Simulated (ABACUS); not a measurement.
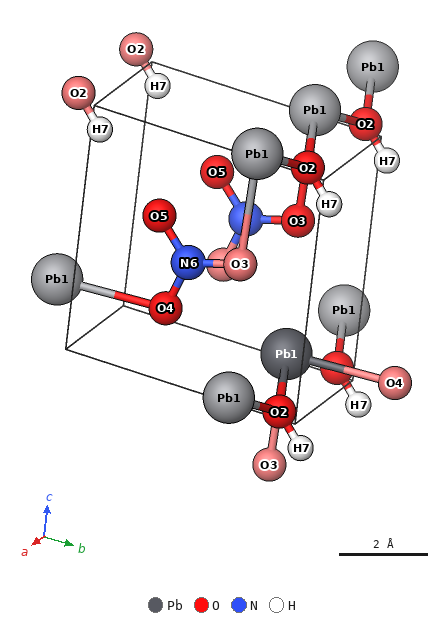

*The input geometry (ball-and-stick view of the cell of the calculation, seen slightly off an axis; neighbours outside the cell are drawn fainter; atoms are numbered from 1 in the order of the input).*

**Run report: PbHNO₄, band-structure run (part 1 of 2)**

PbHNO₄ (P1, 7 atoms in the cell), computed with Kohn-Sham DFT of a periodic cell, PBE, unnamed-code NC PBE, no spin polarisation (ABACUS 3.10.1).

The structure was built on a prototype by a generator; it need not be a known phase. It belongs to a series of runs on one base structure; here: bands on the converged density.

**Input**
```
INPUT_PARAMETERS
suffix              HPbNO4
calculation         nscf
basis_type          lcao
pseudo_dir          ./
orbital_dir         ./
symmetry            -1
dft_functional      pbe
ecutwfc             100.0
pseudo_rcut         7
nspin               1
nbands              33
ks_solver           genelpa
smearing_method     fd
smearing_sigma      0.00367493
scf_thr             1e-07
scf_nmax            100
mixing_type         broyden
mixing_beta         0.7
init_chg            file
out_band            1
```

**File STRU**
```
ATOMIC_SPECIES
Pb 207.2000 Pb.upf
O 15.9990 O.upf
N 14.0070 N.upf
H 1.0080 H.upf

NUMERICAL_ORBITAL
Pb_confined-atom_8au_2s2p2d.orb
O_confined-atom_6au_2s2p1d.orb
N_confined-atom_6au_2s2p1d.orb
H_confined-atom_6au_2s1p.orb

LATTICE_CONSTANT
1.8897261246

LATTICE_VECTORS
4.2753147500 0.0000000000 0.0000000000
-2.0845479199 5.2077578847 0.0000000000
-2.1162816134 -1.9092779137 4.9014013358

ATOMIC_POSITIONS
Direct

Pb
0.0
1
0.5027400000 0.8198900000 0.1428700000 1 1 1

O
0.0
4
0.9981600000 0.9274100000 0.0287700000 1 1 1
0.1946700000 0.7343500000 0.6085200000 1 1 1
0.8167300000 0.3588200000 0.2455600000 1 1 1
0.0138100000 0.3312100000 0.6521700000 1 1 1

N
0.0
1
0.0083800000 0.4740800000 0.5026500000 1 1 1

H
0.0
1
0.9907300000 0.0333000000 0.9099400000 1 1 1
```

**File KPT**
```
K_POINTS
11
Line
0.00000000 0.00000000 -0.50000000 6 // X
0.00000000 0.00000000 0.00000000 6 // G
0.00000000 0.50000000 0.00000000 1 // Y
0.00000000 0.50000000 -0.50000000 6 // L
0.00000000 0.00000000 0.00000000 6 // G
0.50000000 -0.50000000 0.00000000 1 // Z
0.50000000 -0.50000000 -0.50000000 6 // N
0.00000000 0.00000000 0.00000000 6 // G
0.50000000 0.00000000 0.00000000 1 // M
0.50000000 0.00000000 -0.50000000 6 // R
0.00000000 0.00000000 0.00000000 1 // G
```

Run on 4 threads of Intel Xeon @ 2.90GHz (Ice Lake), 128 GiB of memory available, shared host.

Run as:
```bash
OMP_NUM_THREADS=1 mpirun -np 4 abacus > log
```

**Output**
```
ABACUS v3.10.1

               Atomic-orbital Based Ab-initio Computation at UStc

 ------------------------------------------------------------------------------------

 READING GENERAL INFORMATION
                           global_out_dir = OUT.HPbNO4/
                           global_in_card = INPUT
                               pseudo_dir = ./
                              orbital_dir = ./
                                    DSIZE = 4
                                    GSIZE = 1

 READING UNITCELL INFORMATION
                                    ntype = 4
                  lattice constant (Bohr) = 1.88973
              lattice constant (Angstrom) = 1

 READING ATOM TYPE 1
                               atom label = Pb
                      L=0, number of zeta = 2
                      L=1, number of zeta = 2
                      L=2, number of zeta = 2
             number of atom for this type = 1

 READING ATOM TYPE 2
                               atom label = O
                      L=0, number of zeta = 2
                      L=1, number of zeta = 2
                      L=2, number of zeta = 1
             number of atom for this type = 4

 READING ATOM TYPE 3
                               atom label = N
                      L=0, number of zeta = 2
                      L=1, number of zeta = 2
                      L=2, number of zeta = 1
             number of atom for this type = 1

 READING ATOM TYPE 4
                               atom label = H
                      L=0, number of zeta = 2
                      L=1, number of zeta = 1
             number of atom for this type = 1

                        TOTAL ATOM NUMBER = 7
DIRECT COORDINATES
    atom                   x                   y                   z     mag                  vx                  vy                  vz
taud_Pb1            0.5027400000        0.8198900000        0.1428700000  0.0000        0.0000000000        0.0000000000        0.0000000000
taud_O1            0.9981600000        0.9274100000        0.0287700000  0.0000        0.0000000000        0.0000000000        0.0000000000
taud_O2            0.1946700000        0.7343500000        0.6085200000  0.0000        0.0000000000        0.0000000000        0.0000000000
taud_O3            0.8167300000        0.3588200000        0.2455600000  0.0000        0.0000000000        0.0000000000        0.0000000000
taud_O4            0.0138100000        0.3312100000        0.6521700000  0.0000        0.0000000000        0.0000000000        0.0000000000
taud_N1            0.0083800000        0.4740800000        0.5026500000  0.0000        0.0000000000        0.0000000000        0.0000000000
taud_H1            0.9907300000        0.0333000000        0.9099400000  0.0000        0.0000000000        0.0000000000        0.0000000000

                          Volume (Bohr^3) = 736.437
                             Volume (A^3) = 109.129

 Lattice vectors: (Cartesian coordinate: in unit of a_0)
             +4.27531                  +0                  +0
             -2.08455            +5.20776                  +0
             -2.11628            -1.90928             +4.9014
 Reciprocal vectors: (Cartesian coordinate: in unit of 2 pi/a_0)
            +0.233901          +0.0936253           +0.137462
                   -0           +0.192021          +0.0747994
                   +0                  -0           +0.204023
 The esolver type has been set to : ksdft_lcao

                PAO radial cut off (Bohr) = 7

 Read in pseudopotential file is Pb.upf
                     pseudopotential type = NC
          exchange-correlation functional = PBE
                 nonlocal core correction = 1
                        valence electrons = 14
                                     lmax = 3
                           number of zeta = 3
                     number of projectors = 9
                           L of projector = 0
                           L of projector = 0
                           L of projector = 0
                           L of projector = 1
                           L of projector = 1
                           L of projector = 1
                           L of projector = 2
                           L of projector = 2
                           L of projector = 3
                PAO radial cut off (Bohr) = 7

 Read in pseudopotential file is O.upf
                     pseudopotential type = NC
          exchange-correlation functional = PBE
                 nonlocal core correction = 1
                        valence electrons = 6
                                     lmax = 2
                           number of zeta = 2
                     number of projectors = 5
                           L of projector = 0
                           L of projector = 0
                           L of projector = 1
                           L of projector = 1
                           L of projector = 2
                PAO radial cut off (Bohr) = 7

 Read in pseudopotential file is N.upf
                     pseudopotential type = NC
          exchange-correlation functional = PBE
                 nonlocal core correction = 1
                        valence electrons = 5
                                     lmax = 1
                           number of zeta = 2
                     number of projectors = 4
                           L of projector = 0
                           L of projector = 0
                           L of projector = 1
                           L of projector = 1
                PAO radial cut off (Bohr) = 7

 Read in pseudopotential file is H.upf
                     pseudopotential type = NC
          exchange-correlation functional = PBE
                 nonlocal core correction = 0
                        valence electrons = 1
                                     lmax = 1
                           number of zeta = 1
                     number of projectors = 3
                           L of projector = 0
                           L of projector = 0
                           L of projector = 1
     initial pseudo atomic orbital number = 30

 SETUP THE ELECTRONS NUMBER
            electron number of element Pb = 14
      total electron number of element Pb = 14
             electron number of element O = 6
       total electron number of element O = 24
             electron number of element N = 5
       total electron number of element N = 5
             electron number of element H = 1
       total electron number of element H = 1
            AUTOSET number of electrons:  = 44
                           occupied bands = 22
                                   NLOCAL = 88
                                   NBANDS = 33
                                   NBANDS = 33
                                   NLOCAL = 88

%%%%%%%%%%%%%%%%%%%%%%%%%%%%%%%%%%%%%%%%%%%%%%%%%%%%%%%%%%%%%%%%%%%%%%%%%%%%%%%%%%%%%%%%%%%%%%%%%%%%%%%%%%
 Warning: the number of valence electrons in pseudopotential > 4 for Pb: [Xe] 4f14 5d10 6s2 6p2
 Pseudopotentials with additional electrons can yield (more) accurate outcomes, but may be less efficient.
 If you're confident that your chosen pseudopotential is appropriate, you can safely ignore this warning.
%%%%%%%%%%%%%%%%%%%%%%%%%%%%%%%%%%%%%%%%%%%%%%%%%%%%%%%%%%%%%%%%%%%%%%%%%%%%%%%%%%%%%%%%%%%%%%%%%%%%%%%%%%

 SETUP THE PLANE WAVE BASIS
 energy cutoff for charge/potential (unit:Ry) = 400
            fft grid for charge/potential = [ 54, 72, 72 ]
                        fft grid division = [ 3, 3, 3 ]
        big fft grid for charge/potential = [ 18, 24, 24 ]
                                     nbxx = 2592
                                     nrxx = 69984

 SETUP PLANE WAVES FOR CHARGE/POTENTIAL
                    number of plane waves = 99455
                         number of sticks = 2521

 PARALLEL PW FOR CHARGE/POTENTIAL
     PROC   COLUMNS(POT)             PW
        1            630          24863
        2            630          24863
        3            630          24864
        4            631          24865
 --------------- sum -------------------
        4           2521          99455
                            number of |g| = 22360
                                  max |g| = 36.1784
                                  min |g| = 0.0424671

----------- Double Check Mixing Parameters Begin ------------
mixing_type: broyden
mixing_beta: 0.7
mixing_gg0: 1
mixing_gg0_min: 0.1
mixing_ndim: 8
----------- Double Check Mixing Parameters End ------------

 SETUP K-POINTS
                                    nspin = 1
                                   nkstot = 46
K-POINTS DIRECT COORDINATES
 KPOINTS    DIRECT_X    DIRECT_Y    DIRECT_Z  WEIGHT
       1  0.00000000  0.00000000 -0.50000000  1.0000
       2  0.00000000  0.00000000 -0.41666667  1.0000
       3  0.00000000  0.00000000 -0.33333333  1.0000
       4  0.00000000  0.00000000 -0.25000000  1.0000
       5  0.00000000  0.00000000 -0.16666667  1.0000
       6  0.00000000  0.00000000 -0.08333333  1.0000
       7  0.00000000  0.00000000  0.00000000  1.0000
       8  0.00000000  0.08333333  0.00000000  1.0000
       9  0.00000000  0.16666667  0.00000000  1.0000
      10  0.00000000  0.25000000  0.00000000  1.0000
      11  0.00000000  0.33333333  0.00000000  1.0000
      12  0.00000000  0.41666667  0.00000000  1.0000
      13  0.00000000  0.50000000  0.00000000  1.0000
      14  0.00000000  0.50000000 -0.50000000  1.0000
      15  0.00000000  0.41666667 -0.41666667  1.0000
      16  0.00000000  0.33333333 -0.33333333  1.0000
      17  0.00000000  0.25000000 -0.25000000  1.0000
      18  0.00000000  0.16666667 -0.16666667  1.0000
      19  0.00000000  0.08333333 -0.08333333  1.0000
      20  0.00000000  0.00000000  0.00000000  1.0000
      21  0.08333333 -0.08333333  0.00000000  1.0000
      22  0.16666667 -0.16666667  0.00000000  1.0000
      23  0.25000000 -0.25000000  0.00000000  1.0000
      24  0.33333333 -0.33333333  0.00000000  1.0000
      25  0.41666667 -0.41666667  0.00000000  1.0000
      26  0.50000000 -0.50000000  0.00000000  1.0000
      27  0.50000000 -0.50000000 -0.50000000  1.0000
      28  0.41666667 -0.41666667 -0.41666667  1.0000
      29  0.33333333 -0.33333333 -0.33333333  1.0000
      30  0.25000000 -0.25000000 -0.25000000  1.0000
[... 16 further k points ...]

           k-point number in this process = 46
       minimum distributed K point number = 46

[... K-POINTS CARTESIAN COORDINATES: 46 rows ...]

[... K-POINTS DIRECT COORDINATES: 46 rows ...]

 SETUP PLANE WAVES FOR WAVE FUNCTIONS
     energy cutoff for wavefunc (unit:Ry) = 100
              fft grid for wave functions = [ 54, 72, 72 ]
                    number of plane waves = 14331
                         number of sticks = 695

 PARALLEL PW FOR WAVE FUNCTIONS
     PROC   COLUMNS(POT)             PW
        1            174           3583
        2            173           3582
        3            174           3584
        4            174           3582
 --------------- sum -------------------
        4            695          14331

 SET NONLOCAL PSEUDOPOTENTIAL PROJECTORS
 SET NONLOCAL PSEUDOPOTENTIAL PROJECTORS
 SET NONLOCAL PSEUDOPOTENTIAL PROJECTORS
 SET NONLOCAL PSEUDOPOTENTIAL PROJECTORS
 max number of nonlocal projetors among all species is 9

 -------------------------------------------
 NONSELF-CONSISTENT
 -------------------------------------------
```
